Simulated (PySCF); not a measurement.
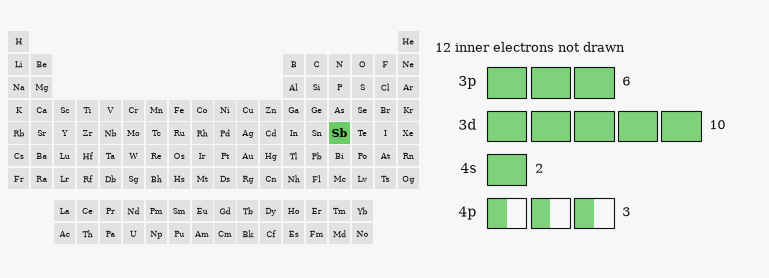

Figure 1. Left, the place of antimony in the periodic table; right, the outer shells of the nominal configuration: a box for each of the 2l + 1 orbitals, shaded by the share of the shell that is filled, with the electron count at the right.

# Run report: Sb¹⁸⁺, atomic calculation

- system: Sb¹⁸⁺, configuration 1s2 2s2 2p6 3s2 3p6 3d10 4s2 4p3, multiplicity 4.
- method: unrestricted BP86, jorge-DZP-DKH, spin-free X2C-1e, Gaussian nucleus (PySCF)

## Outcome

```
      quantity                                                                 value
       outcome                                                             converged
  total energy                                                    −6347.0861 hartree
          ⟨S²⟩                                                                 3.750
SCF iterations                                                                     4
      hardware  1 thread of Arm Neoverse V1, 23 GiB of memory available, shared host
```

## What is odd here

This input holds a deliberate oddity: basis of the neutral atom used for a highly charged ion. The program ran to the end. Its numbers are those of this setting; this run alone doesn't show how far the oddity moves them.

## Input
```python
from pyscf import gto, scf, dft, mp, cc
import basis_set_exchange as bse
mol = gto.M(atom="Sb 0 0 0", charge=18, spin=3, symmetry="D2h",
            basis=gto.basis.parse(bse.get_basis("jorge-DZP-DKH", elements=["Sb"], fmt="nwchem", header=False)),
            nucmod="G")
mf = dft.UKS(mol, xc="B88,P86").sfx2c1e()
mf.irrep_nelec = {'Ag': (6, 6), 'B1g': (1, 1), 'B2g': (1, 1), 'B3g': (1, 1), 'B1u': (3, 2), 'B2u': (3, 2), 'B3u': (3, 2)}
mf.kernel()
```

The script is an equivalent of what the driver set up; the driver started from orbitals of its own, so the log can be shorter than this script's would be, and it computed the properties (radii, ⟨L²⟩, response) afterwards. It held the occupations shell by shell, which the script's counts by irreducible representation don't always enforce.

The run was one of a batch that the task file lists, launched with:
```bash
OMP_NUM_THREADS=1 python <driver script> TASK.json OUT
```

## Log (extracts)
```
damping factor = 0
level_shift factor = 0
DIIS = <class 'pyscf.scf.diis.CDIIS'>
diis_start_cycle = 1
diis_space = 10
diis_damp = 0
SCF conv_tol = 1e-09
SCF conv_tol_grad = None
number electrons alpha = 18  beta = 15
XC functionals = B88,P86
    A. D. Becke.,  Phys. Rev. A 38, 3098 (1988)
    J. P. Perdew.,  Phys. Rev. B 33, 8822 (1986)
cycle= 1 E= -6347.08607212484  delta_E= -0.00795  |g|= 0.00859  |ddm|= 0.049
cycle= 2 E= -6347.08607337965  delta_E= -1.25e-06  |g|= 0.000992  |ddm|= 0.000704
cycle= 3 E= -6347.0860733897  delta_E= -1e-08  |g|= 3.32e-05  |ddm|= 6.32e-05
cycle= 4 E= -6347.0860733897  delta_E= -4.55e-12  |g|= 8.05e-08  |ddm|= 8.15e-07
converged SCF energy = -6347.0860733897  <S^2> = 3.7500091  2S+1 = 4.0000046
```

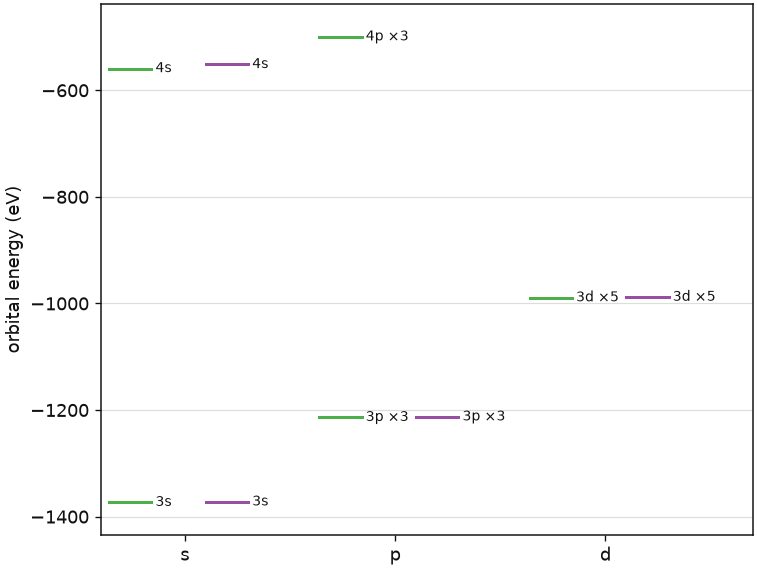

Figure 2. Orbital energies of the mean field, from the top down to −1373 eV, by angular momentum, α spin at the left of each column and β at the right; ×n counts the orbitals under one label. The highest filled orbital is 4p α at −499.8 eV, the lowest empty one p β at −492.1 eV.

The PySCF run behind this needed 0.45 s of wall time on one thread of Arm Neoverse V1. The machine was shared, so the time is rough. Work shared with other runs, such as the integrals, isn't counted.
